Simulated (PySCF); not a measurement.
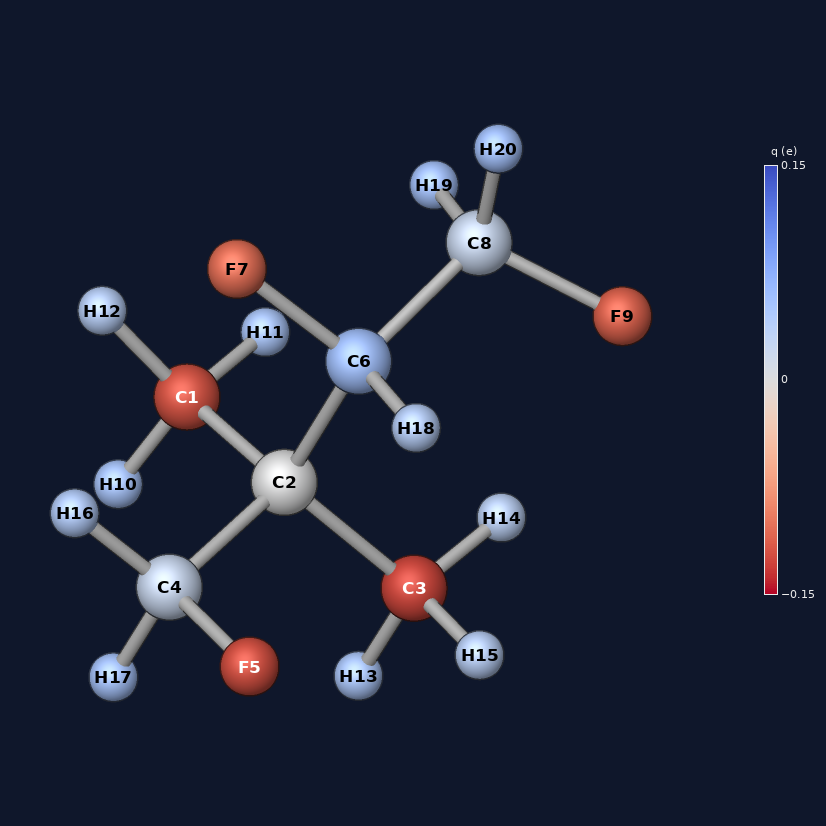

Atoms are coloured by their Hirshfeld charges. The geometry was computed by an optimisation with PBE0-D3(BJ)/def2-SVP. No frequency run is at hand to confirm it as a minimum. Level of theory: PBE0/pcSseg-1 in acetone (IEF-PCM) (PySCF 2.14.0).

Which atom carries the highest charge (most positive or least negative)?

C6, H10, H11, H13, H17, H19, H20 (0.05 e).

And the lowest?

C1, C3, F5 (−0.12 e).

Give the Hirshfeld charges atom by atom.

```json
{"atom": "C1", "value (e)": "−0.12"}
{"atom": "C2", "value (e)": "0.00"}
{"atom": "C3", "value (e)": "−0.12"}
{"atom": "C4", "value (e)": "0.02"}
{"atom": "F5", "value (e)": "−0.12"}
{"atom": "C6", "value (e)": "0.05"}
{"atom": "F7", "value (e)": "−0.10"}
{"atom": "C8", "value (e)": "0.02"}
{"atom": "F9", "value (e)": "−0.11"}
{"atom": "H10", "value (e)": "0.05"}
{"atom": "H11", "value (e)": "0.05"}
{"atom": "H12", "value (e)": "0.04"}
{"atom": "H13", "value (e)": "0.05"}
{"atom": "H14", "value (e)": "0.03"}
{"atom": "H15", "value (e)": "0.03"}
{"atom": "H16", "value (e)": "0.04"}
{"atom": "H17", "value (e)": "0.05"}
{"atom": "H18", "value (e)": "0.04"}
{"atom": "H19", "value (e)": "0.05"}
{"atom": "H20", "value (e)": "0.05"}
```

Time and hardware: the PBE0/pcSseg-1 NMR shielding run behind this (20 atoms in its input) took 78 s (wall time) on one thread of Arm Neoverse N1, with a peak memory of 1.2 GiB. The host was shared with other jobs, which can slow a run.
